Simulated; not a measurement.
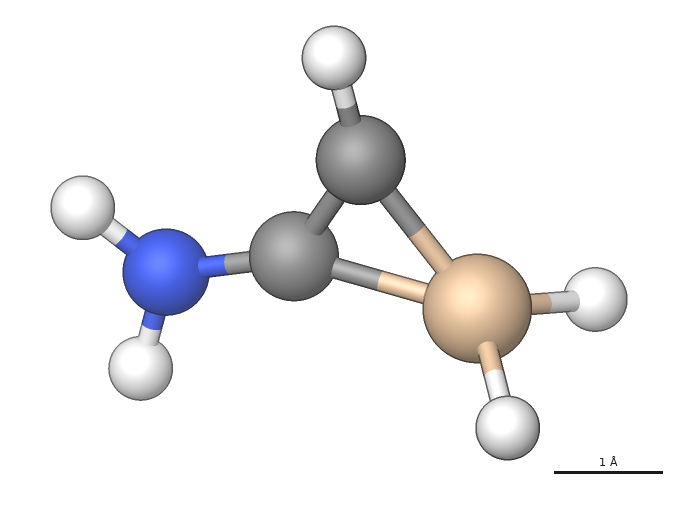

A ball-and-stick model of a molecule. Every bond is drawn as one stick, whatever its order. Colours: carbon grey, nitrogen blue, silicon light orange, hydrogen white.

Computed geometry: PBE0-D4/def2-TZVP optimisation. No frequency run is at hand to confirm it as a minimum.

> Count the atoms of each element.

C₂H₅NSi, 9 atoms: 2 carbon, 5 hydrogen, 1 nitrogen and 1 silicon.

> Count the bonded pairs by element.

2 N–H, 2 Si–H, 2 C–Si, 1 C–C, 1 C–N, 1 C–H. Sticks follow a distance rule.

The parts below concern this one geometry. Atoms keep their numbers from picture to picture.

Geometry

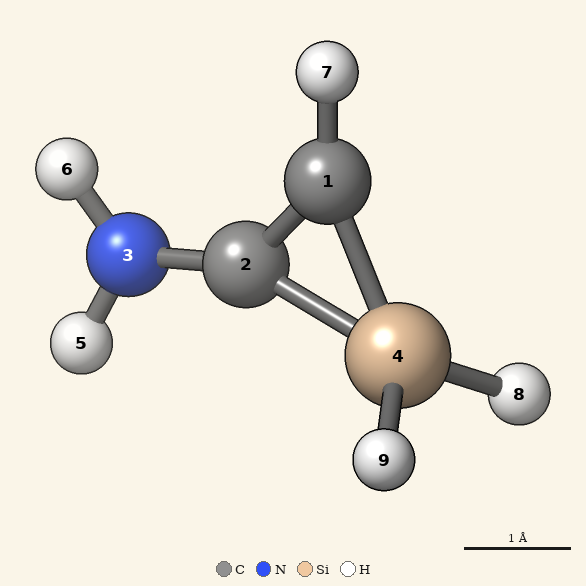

Atoms carry their numbers in the input. No frequency run is at hand to confirm it as a minimum.

Give the bond lengths.

```csv
bond,length (Å)
C1–C2,1.345
C1–Si4,1.791
C1–H7,1.082
C2–N3,1.348
C2–Si4,1.811
N3–H5,1.003
N3–H6,1.007
Si4–H8,1.487
Si4–H9,1.487
```

Electronic properties

No frequency run is at hand to confirm it as a minimum. Properties computed with RKS PBE0-D4/def2-TZVPP.

> Give the HOMO–LUMO gap at this level.

6.67 eV.

> Give the dispersion correction at this level.

−13.8 kJ/mol.

> Give the HOMO energy (Kohn–Sham orbital) at this level.

−6.42 eV.

Charges

The questions are on Mulliken charges. No frequency run is at hand to confirm it as a minimum. Level of theory: RKS PBE0-D4/def2-TZVP.

Give the Mulliken charges atom by atom.

```csv
atom,value (e)
C1,−0.29
C2,0.03
N3,−0.46
Si4,0.17
H5,0.25
H6,0.24
H7,0.13
H8,−0.03
H9,−0.03
```

Dipole moment

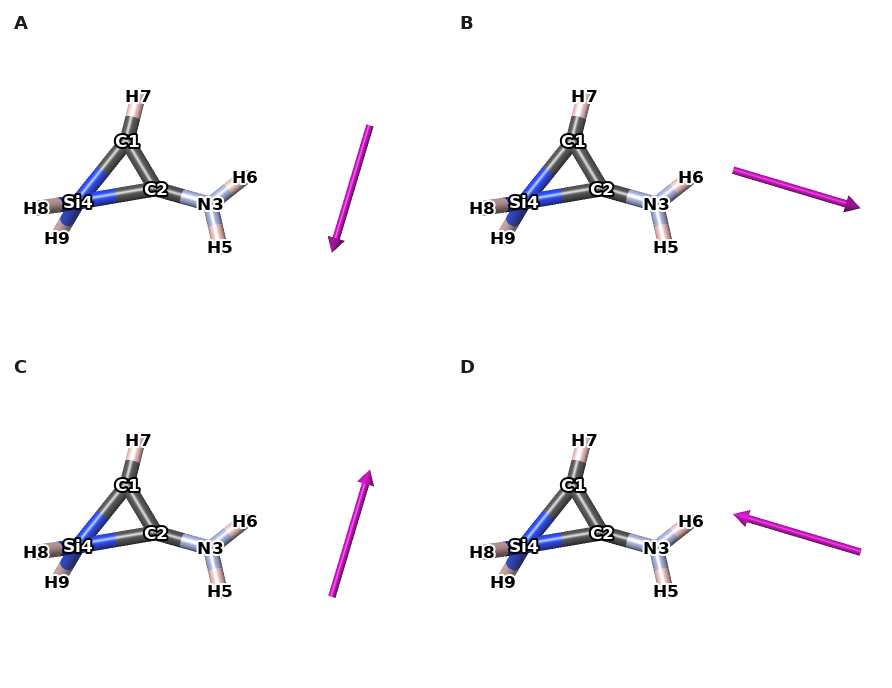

The same molecule four times, each with an arrow. No frequency run is at hand to confirm it as a minimum. Method: RKS PBE0-D4/def2-TZVP.

> Which arrow points along the dipole moment, from the negative to the positive end?

B. The dipole moment is 2.12 D; it points from the side of H8 to the side of H5, H6 (the outermost atoms at the two ends).

Mulliken values depend strongly on the basis set and can even reverse the polarity of a bond.

Wall time of the runs with 9 atoms in the input: PBE0-D4/def2-TZVPP, 2.6 s; PBE0-D4/def2-TZVP, 41 s. They ran on 2 threads of Arm Neoverse V2. Launch command: `dft run in.yaml --threads 2 --pin off --events-out ev --progress --plain --max-ram 4352MiB`. Each time covers all that its run computed. The hosts were shared, and the program was a development build.
